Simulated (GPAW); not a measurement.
# Sc3In (Pm-3m): the In K absorption edge, part 2 of 3

What does one-electron theory with a core hole give for the In K edge of Sc3In (Pm-3m)?

GPAW 26.7.0; X-ray absorption from dipole matrix elements to empty bands, plane-wave PAW LDA.

So far. Step 2 (The field without a hole): The mesh shows no gap, so the system is treated as a metal and the core electron is put at the Fermi level (neutral cell). Step 3 (Spectrum without a core hole, In atom 1): Main maxima below 30 eV (height): 9.2 eV (1.39) and 25.8 eV (1.25). A K edge sees empty p states on the absorber.

**5. Spectrum with XCH, In atom 1**

The holes are 6.4 Å apart. In GPAW the data set carries the hole's charge, so charge=0 means a charged cell and charge=-1 a neutral one. The excited electron is kept in the cell, where it fills the lowest empty states and screens the hole. After the field has converged, empty bands are computed with the density fixed and the dipole matrix elements are summed.

Input file xas.py:

```python
import numpy as np
from ase import Atoms
from ase.parallel import parprint, paropen
from gpaw import GPAW, PW, FermiDirac, Mixer, MixerDif, setup_paths
from gpaw.test import gen
setup_paths.insert(0, '.')
gen('In', name='fch1s', xcname='LDA', corehole=(1, 0, 1), write_xml=True)
from gpaw.mpi import world
world.barrier()

atoms = Atoms('In2Sc6',
    cell=[[4.53040882, 0, 4.53040882],
     [0, 4.53040882, 4.53040882],
     [-4.53040882, 0, 4.53040882]],
    scaled_positions=[[0, 0, 0],
     [0.5, 0, 0.5],
     [0, 0.5, 0],
     [0.5, 0.5, 0.5],
     [0.5, 0, 0],
     [0, 0, 0.5],
     [0, 0.5, 0.5],
     [0.5, 0.5, 0]],
    pbc=True)
atoms.calc = calc = GPAW(legacy_gpaw=True, mode=PW(430), xc='LDA', setups={0: 'fch1s'},
    kpts={'size': (6, 6, 6), 'gamma': True}, occupations=FermiDirac(0.1),
    charge=-1, mixer=Mixer(0.1, 5, 50), maxiter=150,
    convergence={'density': 0.0001}, txt='scf.txt')
energy = atoms.get_potential_energy() + calc.get_reference_energy()
ef = calc.get_fermi_level()
out = dict(energy=energy, fermi=ef, forces=atoms.get_forces().tolist())
parprint(f'all-electron energy {energy:.4f} eV, Fermi level {ef:.4f} eV')
ev = np.array([[calc.get_eigenvalues(k, s) for k in range(len(calc.get_ibz_k_points()))] for s in range(calc.get_number_of_spins())])
out['homo'], out['lumo'], out['counts'] = ev[ev < ef].max(), ev[ev > ef].min(), sorted(set((ev < ef).sum((0, 2)).tolist()))
out['filled'] = (ev[:, 0] < ef).sum(1).tolist()

from ase.units import Ha
from gpaw.xas import dipole_matrix_elements
nb = int(calc.get_number_of_electrons() / 2) + 143
top, nb = nb, nb + 8 + nb // 12
nscf = calc.fixed_density(kpts={'size': (6, 6, 6), 'gamma': True}, nbands=nb,
    convergence={'bands': top, 'eigenstates': 1e-5}, maxiter=60, txt='nscf.txt')
cell = atoms.cell.array
ops = [cell.T @ U.T @ np.linalg.inv(cell.T) for U in nscf.wfs.kd.symmetry.op_scc]
E = np.arange(-6, 34, 0.1)
fwhm = np.interp(E, [4, 25], [7.91, 7.91])
Y, X, zero, highest = 0, 0, 1e9, 1e9
for spin in range(nscf.get_number_of_spins()):
    wfs = nscf.wfs
    A = dipole_matrix_elements(wfs.setups[0])
    eps = np.zeros((wfs.kd.nibzkpts, nb))
    d = np.zeros((3, A.shape[1], wfs.kd.nibzkpts, nb), complex)
    for kpt in wfs.kpt_u:
        if kpt.s == spin and 0 in kpt.P_ani:
            eps[kpt.k] = kpt.eps_n * Ha
            d[:, :, kpt.k] = (kpt.weight * wfs.nspins / 2) ** 0.5 * np.inner(A, kpt.P_ani[0])
    world.sum(eps)
    world.sum(d)
    T = np.einsum('amkn,bmkn->abkn', d, d.conj()).real
    T = sum(np.einsum('ai,ijkn,bj->abkn', R, T, R) for R in ops) / len(ops)
    empty = eps > ef
    zero, highest = min(zero, eps[empty].min()), min(highest, eps[:, top - 1].min())
    lines = [(eps, T, empty)] if spin == 0 else lines + [(eps, T, empty)]
for eps, T, empty in lines:
    f = np.einsum('aakn->akn', T).reshape(3, -1)
    x = eps.ravel() - zero
    w = np.interp(x, E, fwhm) / 2.35482
    g = np.exp(-0.5 * ((E[:, None] - x) / w) ** 2) / (w * (2 * np.pi) ** 0.5)
    Y = Y + (f * empty.ravel()) @ g.T
    X = X + (f * ~empty.ravel()) @ g.T
out.update(E=E.round(2).tolist(), xas=Y.tolist(), xes=X.tolist(), zero=zero, valid=highest - zero, nk=len(eps), nb=nb)
for i in range(0, len(E), 10):
    parprint(f'{E[i]:7.2f}', *(f'{v:10.3e}' for v in Y[:, i]))
import json
with paropen('out.json', 'w') as f:
    json.dump(out, f)
```

Run with:

```sh
$ OMP_NUM_THREADS=1 mpirun -n 2 gpaw python xas.py
```

Numbers of over 12 decimals in the logs are rounded to 6 here.

What it wrote:

```text
Input parameters:
  charge: -1
  convergence: {density: 0.0001}
  kpts: {gamma: True,
         size: (6, 6, 6)}
  maxiter: 150
  mixer: {backend: pulay,
          beta: 0.1,
          method: separate,
          nmaxold: 5,
          weight: 50}
  mode: {ecut: 430.0,
         name: pw}
  occupations: {fixmagmom: False,
                name: fermi-dirac,
                width: 0.1}
  setups: {0: fch1s}

Initialize ...

[... PAW data sets ...]

Reference energy: -416116.963653  # eV

Spin-paired calculation

[... convergence settings ...]
Symmetries present (total): 48
  [... symmetry matrices ...]

216 k-points: 6 x 6 x 6 Monkhorst-Pack grid + [1/12,1/12,1/12]
16 k-points in the irreducible part of the Brillouin zone
       k-points in crystal coordinates                weights
   0:     0.00000000    0.00000000    0.00000000          1/216
   1:     0.16666667    0.16666667    0.00000000          8/216
   2:     0.16666667    0.16666667    0.16666667          6/216
   3:     0.33333333    0.16666667    0.00000000         12/216
   4:     0.33333333    0.33333333   -0.33333333         12/216
   5:     0.33333333    0.33333333    0.00000000          8/216
   6:     0.33333333    0.33333333    0.16666667         24/216
   7:     0.33333333    0.33333333    0.33333333          6/216
   8:     0.50000000    0.33333333   -0.33333333         24/216
   9:     0.50000000    0.33333333    0.00000000         24/216
          ...
  15:     0.50000000    0.50000000    0.50000000          3/216

Wave functions: Plane wave expansion
  Cutoff energy: 430.000 eV
  Number of coefficients (min, max): 3719, 3812
  Pulay-stress correction: 0.000000 eV/Ang^3 (de/decut=0.000000)
  Using FFTW library
  Wavefunction extrapolation:
    Improved wavefunction reuse through dual PAW basis

Occupation numbers: Fermi-Dirac:
  width: 0.1000  # eV

Eigensolver
   Davidson(niter=2)

Densities:
  Coarse grid: 32*32*32 grid
  Fine grid: 64*64*64 grid
  Total Charge: 0.000000

Density mixing:
  Method: separate
  Backend: pulay
  Linear mixing parameter: 0.1
  old densities: 5
  Width of damping distribution: 1.1
  Damping of long wavelength oscillations: 50

[... Hamiltonian set-up ...]
Number of atoms: 8
Number of atomic orbitals: 96
Number of bands in calculation: 60
Number of valence electrons: 93
Bands to converge: occupied

... initialized

Initializing position-dependent things.

Density initialized from atomic densities
Creating initial wave functions:
  60 bands from LCAO basis set

              Sc

         Sc         Sc

             In
              Sc

       Sc         Sc

             In

Atomic positions and initial magnetic moments

Positions:
   0 In     0.000000    0.000000    0.000000    ( 0.0000,  0.0000,  0.0000)
   1 In     0.000000    0.000000    4.530409    ( 0.0000,  0.0000,  0.0000)
   2 Sc     0.000000    2.265204    2.265204    ( 0.0000,  0.0000,  0.0000)
   3 Sc     0.000000    2.265204    6.795613    ( 0.0000,  0.0000,  0.0000)
   4 Sc     2.265204    0.000000    2.265204    ( 0.0000,  0.0000,  0.0000)
   5 Sc    -2.265204    0.000000    2.265204    ( 0.0000,  0.0000,  0.0000)
   6 Sc    -2.265204    2.265204    4.530409    ( 0.0000,  0.0000,  0.0000)
   7 Sc     2.265204    2.265204    4.530409    ( 0.0000,  0.0000,  0.0000)

Unit cell:
           periodic     x           y           z      points  spacing
  1. axis:    yes    4.530409    0.000000    4.530409    32     0.1635
  2. axis:    yes    0.000000    4.530409    4.530409    32     0.1416
  3. axis:    yes   -4.530409    0.000000    4.530409    32     0.1635

  Lengths:   6.406966   6.406966   6.406966
  Angles:   60.000000  90.000000  60.000000

Effective grid spacing dv^(1/3) = 0.1784

iter:   1   -51.338421
iter:   2   -50.712929   -0.09  -1.34
iter:   3   -49.793157   +0.07  -1.40
iter:   4   -49.607171   -0.59  -1.71
iter:   5   -49.619333   -0.95  -1.78
iter:   6   -49.581943c  -1.29  -1.80
iter:   7   -50.042944   -0.63  -1.87
iter:   8   -49.578015   -1.48  -1.98
iter:   9   -49.564084   -1.14  -2.35
iter:  10   -49.720396   -1.14  -2.54
iter:  11   -49.823789   -1.32  -2.20
iter:  12   -49.530603   -1.25  -2.11
iter:  13   -49.567997   -2.58  -2.90
iter:  14   -49.556897c  -1.65  -2.51
iter:  15   -49.552072c  -2.43  -2.79
iter:  16   -49.546336c  -2.87  -2.85
iter:  17   -49.550891c  -2.73  -3.14
iter:  18   -49.546712c  -3.58  -2.95
iter:  19   -49.546217c  -3.58  -3.34
iter:  20   -49.546265c  -4.01  -3.80
iter:  21   -49.546316c  -4.03  -3.96
iter:  22   -49.546245c  -4.41  -3.89
iter:  23   -49.546247c  -5.09  -4.09c
iter:  24   -49.546251c  -5.22  -4.21c
iter:  25   -49.546250c  -5.50  -4.63c
iter:  26   -49.546256c  -5.72  -4.44c
iter:  27   -49.546260c  -5.53  -4.62c
iter:  28   -49.546255c  -5.92  -5.02c
iter:  29   -49.546256c  -5.99  -4.81c
[...]
iter:  45   -49.546257c  -7.18  -7.47c
iter:  46   -49.546257c  -7.26  -7.50c
iter:  47   -49.546257c  -7.38  -7.43c
iter:  48   -49.546257c  -7.46c -7.63c

Converged after 48 iterations.

Dipole moment: (-0.000000, -0.000000, -0.000000) |e|*Ang

Energy contributions relative to reference atoms: (reference = -416116.963653)

Kinetic:        +11.452180
Potential:      -10.016264
External:        +0.000000
XC:             -52.549465
Entropy (-ST):   -0.452657
Local:           +1.793621
SIC:             +0.000000
--------------------------
Free energy:    -49.772585
Extrapolated:   -49.546257

Showing only first 2 kpts
 Kpt  Band  Eigenvalues  Occupancy
  0    44      5.69987    1.99976
  0    45      6.26426    1.93515
  0    46      6.26426    1.93515
  0    47      6.26426    1.93515

  1    44      5.63134    1.99988
  1    45      5.94457    1.99726
  1    46      6.29531    1.91257
[...]
Fermi level: 6.60385

No gap
No difference between direct/indirect transitions

Forces in eV/Ang:
  0 In    0.00000    0.00000   -0.00000
  1 In    0.00000    0.00000    0.00000
  2 Sc    0.00000    0.00000    0.00000
  3 Sc    0.00000   -0.00000   -0.00000
  4 Sc    0.00000    0.00000    0.00000
  5 Sc    0.00000   -0.00000    0.00000
  6 Sc   -0.00000    0.00000   -0.00000
  7 Sc   -0.00000   -0.00000    0.00000
Scalar-relativistic atomic LDA calculation for In (Indium, Z=49)
Core hole in 1s state (1s occupation: 1.0)
750 radial gridpoints.
|------------------------------------------------|
|------------------------------------------------|
[... the atom generator's iteration count ...]

Energy contributions:
-------------------------
Kinetic:    +5011.498431
XC:          -139.186330
Potential:  -9717.082001
-------------------------
Total:      -4844.769900

state      eigenvalue         ekin         rmax
-----------------------------------------------
1s^1.0 : -1041.429737  1307.814509        0.019
2s^2.0 :  -158.894443   276.621694        0.107
2p^6.0 :  -144.457712   265.266805        0.085
3s^2.0 :   -30.906173    78.936934        0.310
3p^6.0 :   -25.920716    73.967952        0.302
3d^10.0:   -17.751812    67.653522        0.251
4s^2.0 :    -5.129466    21.303129        0.750
4p^6.0 :    -3.583045    18.210022        0.788
4d^10.0:    -1.255654    12.089910        0.885
5s^2.0 :    -0.660150     2.990870        1.992
5p^1.0 :    -0.387573     1.875673        2.413
-----------------------------------------------
(units: Bohr and Hartree)

Generating PAW setup
Kinetic energy of the core from tauc = 5003.343445099466
Cutoffs:
rc(s)=2.240
rc(p)=2.350
rc(d)=2.170
rc(vbar)=2.230
rc(comp)=2.150
rc(nct)=2.350

Kinetic energy of the core states: 4882.741918
Charge: 1.0
Core electrons: 35.0
Valence electrons: 13.0
Pseudo-core charge: 0.399899
Shape function alpha=2.163
Pseudo-electron charge 6.108974
state    eigenvalue         norm
--------------------------------
5s(2) :    -0.660150     1.151852
*s    :     0.339850
5p(1) :    -0.387573     1.028477
*p    :     0.612427
4d(10):    -1.255654     0.237689
*d    :    -0.255654
--------------------------------

Diagonalizing with gridspacing h=0.050

state   all-electron     PAW
-------------------------------
5s:      -0.660150    -0.661222
5p:      -0.387573    -0.389203
4d:      -1.255654    -1.256519
*f:                   -0.025681
-------------------------------
all-electron energy -416166.5099 eV, Fermi level 6.6038 eV
[...]
31.00  1.506e-08  1.506e-08  1.506e-08
  32.00  1.444e-08  1.444e-08  1.444e-08
  33.00  1.402e-08  1.402e-08  1.402e-08
```

Wall time 12 min (2 MPI ranks of Arm Neoverse N1, shared host); peak memory 0.48 GiB.

The In K spectrum, In atom 1, excited-electron core hole (neutral cell) (energy from the lowest empty level; intensity scaled to a mean of 1 over the first 20 eV):

```tsv
E (eV)	intensity
-2.0	0.15
-0.5	0.29
1.0	0.49
2.5	0.74
4.0	1.01
5.5	1.24
7.0	1.37
8.5	1.36
10.0	1.26
11.5	1.11
13.0	0.97
14.5	0.88
16.0	0.85
17.5	0.86
19.0	0.92
20.5	1.00
22.0	1.09
23.5	1.15
25.0	1.16
26.5	1.12
28.0	1.04
29.5	0.95
31.0	0.88
```

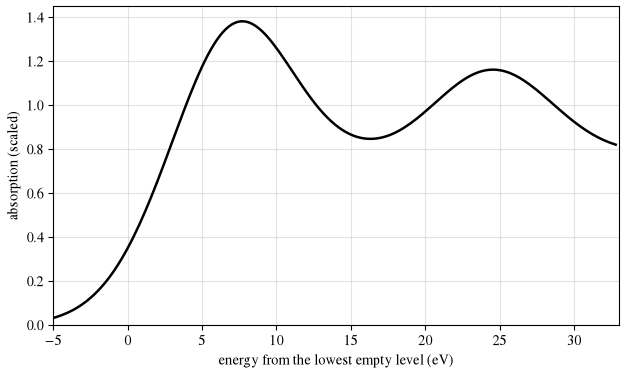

The In K edge, In atom 1, excited-electron core hole (neutral cell): main maxima at 7.8 and 24.6 eV.

Main maxima below 29 eV (height): 7.8 eV (1.38) and 24.6 eV (1.16). 

**6. Reference energy of the cell**

The cell changes for the next run, so it gets a reference energy of its own.

Input file scf.py:

```python
import numpy as np
from ase import Atoms
from ase.parallel import parprint, paropen
from gpaw import GPAW, PW, FermiDirac, Mixer, MixerDif, setup_paths
from gpaw.test import gen
setup_paths.insert(0, '.')
gen('In', name='nch1s', xcname='LDA', corehole=(1, 0, 0), write_xml=True)
from gpaw.mpi import world
world.barrier()

atoms = Atoms('InSc3',
    cell=[[4.53040882, 0, 0],
     [0, 4.53040882, 0],
     [0, 0, 4.53040882]],
    scaled_positions=[[0, 0, 0],
     [0, 0.5, 0.5],
     [0.5, 0, 0.5],
     [0.5, 0.5, 0]],
    pbc=True)
atoms.calc = calc = GPAW(legacy_gpaw=True, mode=PW(430), xc='LDA', setups={0: 'nch1s'},
    kpts={'size': (6, 6, 6), 'gamma': True}, occupations=FermiDirac(0.1),
    charge=0, mixer=Mixer(0.1, 5, 50), maxiter=150,
    convergence={'density': 0.0001}, txt='scf.txt')
energy = atoms.get_potential_energy() + calc.get_reference_energy()
ef = calc.get_fermi_level()
out = dict(energy=energy, fermi=ef, forces=atoms.get_forces().tolist())
parprint(f'all-electron energy {energy:.4f} eV, Fermi level {ef:.4f} eV')
ev = np.array([[calc.get_eigenvalues(k, s) for k in range(len(calc.get_ibz_k_points()))] for s in range(calc.get_number_of_spins())])
out['homo'], out['lumo'], out['counts'] = ev[ev < ef].max(), ev[ev > ef].min(), sorted(set((ev < ef).sum((0, 2)).tolist()))
out['filled'] = (ev[:, 0] < ef).sum(1).tolist()
import json
with paropen('out.json', 'w') as f:
    json.dump(out, f)
```

Run with:

```sh
$ OMP_NUM_THREADS=1 mpirun -n 2 gpaw python scf.py
```

What it wrote:

```text
Input parameters:
  convergence: {density: 0.0001}
  kpts: {gamma: True,
         size: (6, 6, 6)}
  maxiter: 150
  mixer: {backend: pulay,
          beta: 0.1,
          method: separate,
          nmaxold: 5,
          weight: 50}
  mode: {ecut: 430.0,
         name: pw}
  occupations: {fixmagmom: False,
                name: fermi-dirac,
                width: 0.1}
  setups: {0: nch1s}

Initialize ...

[...]
*s    :     0.688594
5p(1) :    -0.099218     1.008179
*p    :     0.900782
4d(10):    -0.688051     0.308169
*d    :     0.311949
--------------------------------

Diagonalizing with gridspacing h=0.050

state   all-electron     PAW
-------------------------------
5s:      -0.311406    -0.312130
5p:      -0.099218    -0.099945
4d:      -0.688051    -0.689005
*f:                    0.063553
-------------------------------
all-electron energy -222079.4198 eV, Fermi level 6.4074 eV
[key lines of the parts left out:]
Converged after 97 iterations.
Dipole moment: (-0.000000, -0.000000, -0.000000) |e|*Ang
Free energy:    -20.354145
Fermi level: 6.40737
```

The job ended after 2.3 min (2 MPI ranks; peak memory 0.2 GiB).

Reference energy: -222079.420 eV with the cores included.

**7. Spectrum with XCH, In atom 1**

A smaller cell brings the holes closer; here they are 4.5 Å apart.

Changed against the first core-hole run: supercell atoms from 8 to 4.

Changes to xas.py since step 5:

```diff
@@ -10,13 +10,9 @@
 
-atoms = Atoms('In2Sc6',
-    cell=[[4.53040882, 0, 4.53040882],
-     [0, 4.53040882, 4.53040882],
-     [-4.53040882, 0, 4.53040882]],
+atoms = Atoms('InSc3',
+    cell=[[4.53040882, 0, 0],
+     [0, 4.53040882, 0],
+     [0, 0, 4.53040882]],
     scaled_positions=[[0, 0, 0],
+     [0, 0.5, 0.5],
      [0.5, 0, 0.5],
-     [0, 0.5, 0],
-     [0.5, 0.5, 0.5],
-     [0.5, 0, 0],
-     [0, 0, 0.5],
-     [0, 0.5, 0.5],
      [0.5, 0.5, 0]],
@@ -37,3 +33,3 @@
 from gpaw.xas import dipole_matrix_elements
-nb = int(calc.get_number_of_electrons() / 2) + 143
+nb = int(calc.get_number_of_electrons() / 2) + 73
 top, nb = nb, nb + 8 + nb // 12
```

Run with:

```sh
$ OMP_NUM_THREADS=1 mpirun -n 2 gpaw python xas.py
```

What it wrote:

```text
Input parameters:
  charge: -1
  convergence: {density: 0.0001}
  kpts: {gamma: True,
         size: (6, 6, 6)}
  maxiter: 150
  mixer: {backend: pulay,
          beta: 0.1,
          method: separate,
          nmaxold: 5,
          weight: 50}
  mode: {ecut: 430.0,
         name: pw}
  occupations: {fixmagmom: False,
                name: fermi-dirac,
                width: 0.1}
  setups: {0: fch1s}

Initialize ...

[...]
*d    :    -0.255654
--------------------------------

Diagonalizing with gridspacing h=0.050

state   all-electron     PAW
-------------------------------
5s:      -0.660150    -0.661222
5p:      -0.387573    -0.389203
4d:      -1.255654    -1.256519
*f:                   -0.025681
-------------------------------
all-electron energy -194087.0595 eV, Fermi level 6.7819 eV
[...]
32.00  1.455e-08  1.455e-08  1.455e-08
  33.00  1.423e-08  1.423e-08  1.423e-08
[key lines of the parts left out:]
Converged after 34 iterations.
Dipole moment: (-0.000000, -0.000000, -0.000000) |e|*Ang
Free energy:    -29.390941
Fermi level: 6.78189
```

Elapsed: 2.9 min, on 2 MPI ranks; peak memory 0.27 GiB.

```tsv
E (eV)	first run	this run
-2.0	0.15	0.16
-1.0	0.24	0.24
0.0	0.35	0.35
1.0	0.49	0.49
2.0	0.65	0.66
3.0	0.83	0.84
4.0	1.01	1.02
5.0	1.17	1.18
6.0	1.30	1.30
7.0	1.37	1.37
8.0	1.38	1.38
9.0	1.34	1.34
10.0	1.26	1.25
11.0	1.16	1.15
12.0	1.06	1.05
13.0	0.97	0.96
14.0	0.91	0.90
15.0	0.87	0.86
16.0	0.85	0.85
17.0	0.85	0.86
18.0	0.88	0.89
19.0	0.92	0.93
20.0	0.97	0.98
21.0	1.03	1.04
22.0	1.09	1.09
23.0	1.13	1.13
24.0	1.16	1.15
25.0	1.16	1.14
26.0	1.14	1.12
27.0	1.09	1.08
28.0	1.04	1.02
29.0	0.98	0.97
30.0	0.92	0.92
31.0	0.88	0.88
32.0	0.84	0.85
```

The scaled spectrum changes by 1 % r.m.s. The highest intensity below 24 eV goes from 7.8 eV (1.38) to 7.6 eV (1.39).

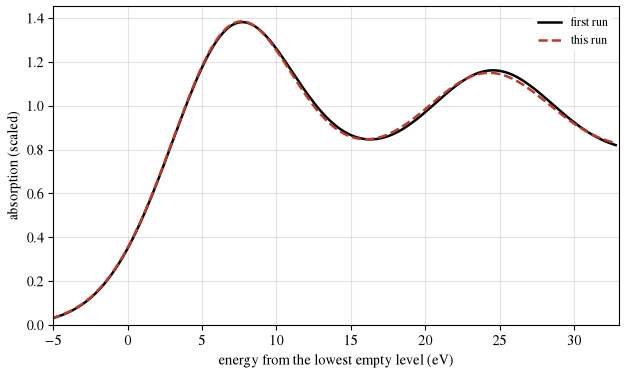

The effect of the change (supercell atoms from 8 to 4).

The photon energy of the zero moves by +0.02 eV.

(Part 2 of 3 ends here.)

[Banner, clock and machine lines of the logs are left out without a mark of their own.]

[Logs are printed without paths, hosts, clocks, repeated set-up lines and the standing remarks that a program may print on its own settings, such as how far it seeks lower states.]

[Hosts, paths, dates, database ids (printed as entryN), source tags and the programs' standing remarks are cut or masked in the printed files.]

[Lists of maxima count a maximum above −3 eV only where it reaches 4 % of the highest in the window and stands out from its surroundings by 2 % of it (1.5 % where it reaches 55 %); shoulders and weaker maxima are passed over, and of the rest the first, up to two pre-edge ones and the few strongest are named.]
